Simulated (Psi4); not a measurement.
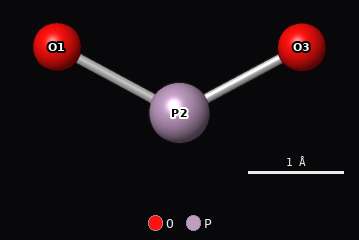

**Figure 1.** The input geometry (ball-and-stick view, seen on its broad side; atoms are numbered from 1 in the order of the input).

Excited-state calculation, with input and output: PO₂

System: PO₂ (phosphorus dioxide), multiplicity 2, SMILES [O]P=O.
Method: TDHF/cc-pVDZ, UHF (Psi4 1.11).

The geometry comes from this level: GFN2-xTB.

**Log**
```
Psi4 1.11 release

   => Loading Basis Set <=

    Name: CC-PVDZ
    Role: ORBITAL
    Keyword: BASIS

         ---------------------------------------------------------
                                   SCF
                              UHF Reference
                        1 Threads,   1525 MiB Core
         ---------------------------------------------------------

  ==> Geometry <==

    Molecular point group: c1
    Full point group: C1

    Geometry (in Angstrom), charge = 0, multiplicity = 2:

       Center              X                  Y                   Z               Mass
    ------------   -----------------  -----------------  -----------------  -----------------
         O            0.331710000000     1.226310000000     0.317670000000    15.994914619570
         P           -0.403940000000     0.077030000000    -0.212130000000    30.973761998420
         O            0.072230000000    -1.303340000000    -0.105540000000    15.994914619570

  Running in c1 symmetry.

  Rotational constants: A =      2.02039  B =      0.31718  C =      0.27415 [cm^-1]
  Rotational constants: A =  60569.77962  B =   9508.96632  C =   8218.69722 [MHz]
  Nuclear repulsion =   99.891557751564903

  Charge       = 0
  Multiplicity = 2
  Electrons    = 31
  Nalpha       = 16
  Nbeta        = 15

  ==> Algorithm <==

  SCF Algorithm Type is DF.
  DIIS enabled.
  MOM disabled.
  Fractional occupation disabled.
  Guess Type is SAD.
  Energy threshold   = 1.00e-06
  Density threshold  = 1.00e-06
  Integral threshold = 1.00e-12

  ==> Primary Basis <==

  Basis Set: CC-PVDZ
    Blend: CC-PVDZ
    Number of shells: 20
    Number of basis functions: 46
    Number of Cartesian functions: 49
    Spherical Harmonics?: true
    Max angular momentum: 2

   => Loading Basis Set <=

    Name: (CC-PVDZ AUX)
    Role: JKFIT
    Keyword: DF_BASIS_SCF

  ==> Integral Setup <==

  DFHelper Memory: AOs need 0.005 GiB; user supplied 1.118 GiB.
  SCF_SUBTYPE=INCORE selected. In-core MEM_DF algorithm will be used.
  Using in-core AOs.

  ==> MemDFJK: Density-Fitted J/K Matrices <==

    J tasked:                   Yes
    K tasked:                   Yes
    wK tasked:                   No
    Memory [MiB]:              1144
    Algorithm:                 Core
    Schwarz Cutoff:           1E-12
    Mask sparsity (%):       0.0000
    Fitting Condition:        1E-10

   => Auxiliary Basis Set <=

  Basis Set: (CC-PVDZ AUX)
    Blend: CC-PVDZ-JKFIT
    Number of shells: 84
    Number of basis functions: 252
    Number of Cartesian functions: 292
    Spherical Harmonics?: true
    Max angular momentum: 3

  Minimum eigenvalue in the overlap matrix is 2.6075053358E-02.
  Reciprocal condition number of the overlap matrix is 8.4743081102E-03.
    Using symmetric orthogonalization.

  ==> Pre-Iterations <==

  SCF Guess: Superposition of Atomic Densities via on-the-fly atomic UHF (no occupation information).

   -------------------------
    Irrep   Nso     Nmo
   -------------------------
     A         46      46
   -------------------------
    Total      46      46
   -------------------------

  ==> Iterations <==

                           Total Energy        Delta E     RMS |[F,P]|

   @DF-UHF iter SAD:  -489.70917414527003   -4.89709e+02   0.00000e+00
   @DF-UHF iter   1:  -490.24985816961845   -5.40684e-01   1.32449e-02 ADIIS/DIIS
   @DF-UHF iter   2:  -490.31132000122784   -6.14618e-02   1.14352e-02 ADIIS/DIIS
   @DF-UHF iter   3:  -490.41702976938427   -1.05710e-01   8.75674e-04 ADIIS/DIIS
   @DF-UHF iter   4:  -490.41896854140873   -1.93877e-03   3.60383e-04 ADIIS/DIIS
   @DF-UHF iter   5:  -490.41948561991336   -5.17079e-04   2.02947e-04 ADIIS/DIIS
   @DF-UHF iter   6:  -490.41977561829663   -2.89998e-04   1.08088e-04 ADIIS/DIIS
   @DF-UHF iter   7:  -490.41988932720915   -1.13709e-04   4.98027e-05 DIIS
   @DF-UHF iter   8:  -490.41991328270268   -2.39555e-05   2.79807e-05 DIIS
   @DF-UHF iter   9:  -490.41991647742066   -3.19472e-06   1.37120e-05 DIIS
   @DF-UHF iter  10:  -490.41991757424967   -1.09683e-06   5.81691e-06 DIIS
   @DF-UHF iter  11:  -490.41991780639796   -2.32148e-07   2.56473e-06 DIIS
   @DF-UHF iter  12:  -490.41991785754817   -5.11502e-08   9.57858e-07 DIIS
  Energy and wave function converged.

  ==> Post-Iterations <==

   @Spin Contamination Metric:   3.065079163E-02
   @S^2 Expected:                7.500000000E-01
   @S^2 Observed:                7.806507916E-01
   @S   Expected:                5.000000000E-01
   @S   Observed:                5.000000000E-01

    Orbital Energies [Eh]
    ---------------------

    Alpha Occupied:

       1A    -80.104200     2A    -20.610511     3A    -20.610443
       4A     -7.640211     5A     -5.537580     6A     -5.532291
       7A     -5.531510     8A     -1.432679     9A     -1.374220
      10A     -0.788688    11A     -0.669393    12A     -0.647062
      13A     -0.607986    14A     -0.533287    15A     -0.515722
      16A     -0.481881

    Alpha Virtual:

      17A      0.048202    18A      0.228692    19A      0.237975
      20A      0.461114    21A      0.530962    22A      0.590552
      23A      0.630048    24A      0.648854    25A      0.684545
      26A      0.759720    27A      0.951236    28A      0.993928
      29A      1.225937    30A      1.237817    31A      1.278122
      32A      1.322373    33A      1.322578    34A      1.493251
      35A      1.929271    36A      2.059399    37A      2.904486
      38A      2.904605    39A      2.906008    40A      2.934097
      41A      2.986276    42A      3.067678    43A      3.157973
      44A      3.285406    45A      3.550448    46A      3.642215

    Beta Occupied:

       1A    -80.100913     2A    -20.595548     3A    -20.595505
       4A     -7.635127     5A     -5.533542     6A     -5.529838
       7A     -5.522695     8A     -1.387621     9A     -1.322277
      10A     -0.723078    11A     -0.596823    12A     -0.587399
      13A     -0.582646    14A     -0.505172    15A     -0.473225

    Beta Virtual:

      16A     -0.035344    17A      0.084458    18A      0.248757
      19A      0.279372    20A      0.503708    21A      0.536724
      22A      0.602029    23A      0.653667    24A      0.684995
      25A      0.717535    26A      0.757244    27A      0.971048
      28A      0.998928    29A      1.234555    30A      1.266245
      31A      1.323913    32A      1.330368    33A      1.376883
      34A      1.519163    35A      1.947908    36A      2.073952
      37A      2.916812    38A      2.918173    39A      2.939076
      40A      2.960856    41A      3.034234    42A      3.076553
      43A      3.186128    44A      3.317042    45A      3.577898
      46A      3.668528

    Final Occupation by Irrep:
              A
    DOCC [    15 ]
    SOCC [     1 ]
    NA   [    16 ]
    NB   [    15 ]

  @DF-UHF Final Energy:  -490.41991785754817

   => Energetics <=

    Nuclear Repulsion Energy =             99.8915577515649034
    One-Electron Energy =                -876.3138961016856001
    Two-Electron Energy =                 286.0024204925725826
    Total Energy =                       -490.4199178575481710

  UHF NO Occupations:
  HONO-2 :   14  A 1.9958437
  HONO-1 :   15  A 1.9893975
  HONO-0 :   16  A 1.0000000
  LUNO+0 :   17  A 0.0106025
  LUNO+1 :   18  A 0.0041563
  LUNO+2 :   19  A 0.0002172
  LUNO+3 :   20  A 0.0001497

Computation Completed

Properties will be evaluated at   0.000000,   0.000000,   0.000000 [a0]

Properties computed using the SCF density matrix

 Multipole Moments:

 ------------------------------------------------------------------------------------
     Multipole            Electronic (a.u.)      Nuclear  (a.u.)        Total (a.u.)
 ------------------------------------------------------------------------------------

 L = 1.  Multiply by 2.5417464519 to convert [e a0] to [Debye]
 Dipole X            :          4.4716993           -5.3433518           -0.8716525
 Dipole Y            :         -0.8528038            1.0189592            0.1661554
 Dipole Z            :          2.3483156           -2.8060732           -0.4577576
 Magnitude           :                                                    0.9984627

 ------------------------------------------------------------------------------------

	total time  =          1 seconds =       0.02 minutes

******************************************************************************************
**********                               WARNING                                **********
**********       The names of excited state variables changed between 1.5       **********
**********     and 1.6. For a quick solution, remove the symmetry specifier     **********
**********   from the variable name. For full details, see 'Notes on Psivars'   **********
**********                        in the documentation.                         **********
******************************************************************************************

         ---------------------------------------------------------
                         TDSCF excitation energies
         ---------------------------------------------------------

  ==> Options <==

     Residual threshold  : 1.0000e-04
     Initial guess       : denominators
     Reference           : UHF
     Solver type         : RPA (Hamiltonian)

  ==> Requested Excitations <==

      4 singlet states with A symmetry

  ==> Seeking the lowest 4 singlet states with A symmetry

                        Generalized Hamiltonian Solver

  ==> Options <==

    Max number of iterations        = 60
    Eigenvector tolerance           = 1.0000e-04
    Max number of expansion vectors = 800

  => Iterations <=
                              Max[D[value]]     Max[|R|]   # vectors
  HamiltonianSolver iter   1:   2.12227e-01  3.68085e-01     16
  HamiltonianSolver iter   2:   5.37230e-02  1.63483e-01     24
  HamiltonianSolver iter   3:   8.29684e-03  5.75410e-02     32
  HamiltonianSolver iter   4:   1.14950e-03  3.02707e-02     40
  HamiltonianSolver iter   5:   1.51149e-04  7.03631e-03     48
  HamiltonianSolver iter   6:   1.09827e-05  2.07095e-03     56
  HamiltonianSolver iter   7:   4.68997e-07  4.24932e-04     64
  HamiltonianSolver iter   8:   1.91249e-08  9.92105e-05     70      Converged

******************************************************************************************
**********                               WARNING                                **********
**********  Length-gauge rotatory strengths are **NOT** gauge-origin invariant  **********
******************************************************************************************

                                    Excitation Energy         Total Energy        Oscillator Strength             Rotatory Strength
     #   Sym: GS->ES (Trans)        au              eV              au          au (length)    au (velocity)    au (length)    au (velocity)
    ---- -------------------- --------------- --------------- --------------- --------------- --------------- --------------- ---------------
     1        A->A (1 A)       0.05074         1.38069        -490.36918       0.0089          0.0130          0.0000          0.0000
     2        A->A (1 A)       0.08249         2.24470        -490.33743       0.0000          0.0000         -0.0000         -0.0000
     3        A->A (1 A)       0.16050         4.36756        -490.25941       0.0031          0.0036          0.0000          0.0000
     4        A->A (1 A)       0.16817         4.57616        -490.25175       0.0002          0.0000          0.0000         -0.0000

Contributing excitations and de-excitations
Only contributions with abs(coeff) > 1.00e-01 will be printed:

Excited State    1 (1 A):   0.05074 au   897.99 nm f = 0.0089
Alpha orbitals:
  Sums of squares: Xssq =  1.216884e-01; Yssq =  6.541268e-02; Xssq - Yssq =  5.627570e-02
     15a (a) ->  17a (a)   -0.308530 ( 9.519%)
     15a (a) <-  17a (a)   -0.215259 ( 4.634%)
Beta orbitals:
  Sums of squares: Xssq =  1.155638e+00; Yssq =  2.119133e-01; Xssq - Yssq =  9.437243e-01
     13a (b) ->  19a (b)    0.186010 ( 3.460%)
     13a (b) ->  23a (b)   -0.103273 ( 1.067%)
     15a (b) ->  16a (b)   -1.041080 (108.385%)
     12a (b) <-  16a (b)    0.140850 ( 1.984%)
     13a (b) <-  19a (b)    0.106491 ( 1.134%)
     15a (b) <-  16a (b)   -0.397191 (15.776%)

Excited State    2 (1 A):   0.08249 au   552.34 nm f = 0.0000
Alpha orbitals:
  Sums of squares: Xssq =  6.819507e-03; Yssq =  3.081597e-03; Xssq - Yssq =  3.737909e-03
Beta orbitals:
  Sums of squares: Xssq =  1.068379e+00; Yssq =  7.211737e-02; Xssq - Yssq =  9.962621e-01
     11a (b) ->  19a (b)   -0.175160 ( 3.068%)
     14a (b) ->  16a (b)   -0.999134 (99.827%)
     12a (b) <-  17a (b)   -0.126141 ( 1.591%)
     15a (b) <-  17a (b)    0.201716 ( 4.069%)

Excited State    3 (1 A):   0.16050 au   283.88 nm f = 0.0031
Alpha orbitals:
  Sums of squares: Xssq =  4.454284e-01; Yssq =  4.205145e-02; Xssq - Yssq =  4.033769e-01
     15a (a) ->  17a (a)   -0.646974 (41.858%)
     15a (a) <-  17a (a)   -0.182348 ( 3.325%)
Beta orbitals:
  Sums of squares: Xssq =  6.387820e-01; Yssq =  4.215891e-02; Xssq - Yssq =  5.966231e-01
     12a (b) ->  16a (b)    0.655949 (43.027%)
     14a (b) ->  17a (b)    0.385899 (14.892%)
     15a (b) ->  16a (b)    0.140442 ( 1.972%)
     14a (b) <-  17a (b)    0.118702 ( 1.409%)
     15a (b) <-  16a (b)   -0.108855 ( 1.185%)

Excited State    4 (1 A):   0.16817 au   270.94 nm f = 0.0002
Alpha orbitals:
  Sums of squares: Xssq =  5.702988e-01; Yssq =  7.778539e-03; Xssq - Yssq =  5.625202e-01
     16a (a) ->  17a (a)   -0.739588 (54.699%)
Beta orbitals:
  Sums of squares: Xssq =  4.561910e-01; Yssq =  1.871123e-02; Xssq - Yssq =  4.374798e-01
     11a (b) ->  16a (b)   -0.622154 (38.708%)
     13a (b) ->  17a (b)   -0.143711 ( 2.065%)
     14a (b) ->  19a (b)   -0.160195 ( 2.566%)

******************************************************************************************
**********                               WARNING                                **********
**********       The names of excited state variables changed between 1.5       **********
**********     and 1.6. For a quick solution, remove the symmetry specifier     **********
**********   from the variable name. For full details, see 'Notes on Psivars'   **********
**********                        in the documentation.                         **********
******************************************************************************************

    Psi4 run time: 0:00:02.21
```

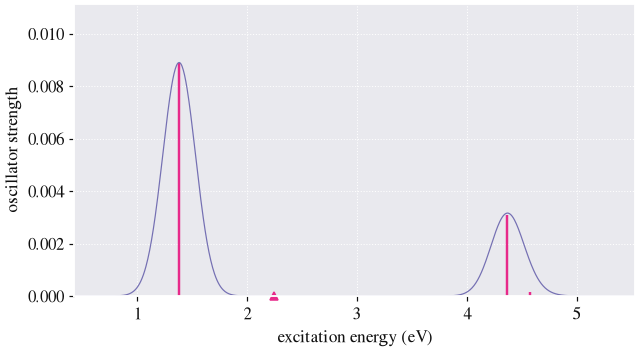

**Figure 2.** Computed excitations as sticks (degenerate states added up, dark ones marked on the axis), with a Gaussian envelope of 0.35 eV full width at half maximum, scaled to the tallest. Of the 4 states the lowest lies at 1.38 eV (f = 0.009); the strongest line is at 1.38 eV, or 898 nm (f = 0.009).

This output came from the following input.

**Input (job.inp)**
```python
memory 1.6 GB

molecule molecule1 {
  0 2
  O      0.331710     1.226310     0.317670
  P     -0.403940     0.077030    -0.212130
  O      0.072230    -1.303340    -0.105540
  units angstrom
  no_reorient
  no_com
}

set {
  basis     cc-pVDZ
  reference uhf
  save_jk   true
}

from psi4.driver.procrouting.response.scf_response import tdscf_excitations
E, wfn = energy("scf", return_wfn=True)
states = tdscf_excitations(wfn, states=4, tda=False)
```

Run as:
```bash
psi4 job.inp job.out -n 1
```

**Results in brief**

```csv
quantity,value
outcome,converged
total energy,−490.419918 hartree
basis functions,46
⟨S²⟩,0.781
dipole moment,2.54 D
lowest excitation,1.38 eV
hardware,"1 thread of AMD EPYC (Zen 3), 24 GiB of memory available, shared host"
wall time,3.6 s
peak memory,0.25 GiB
```
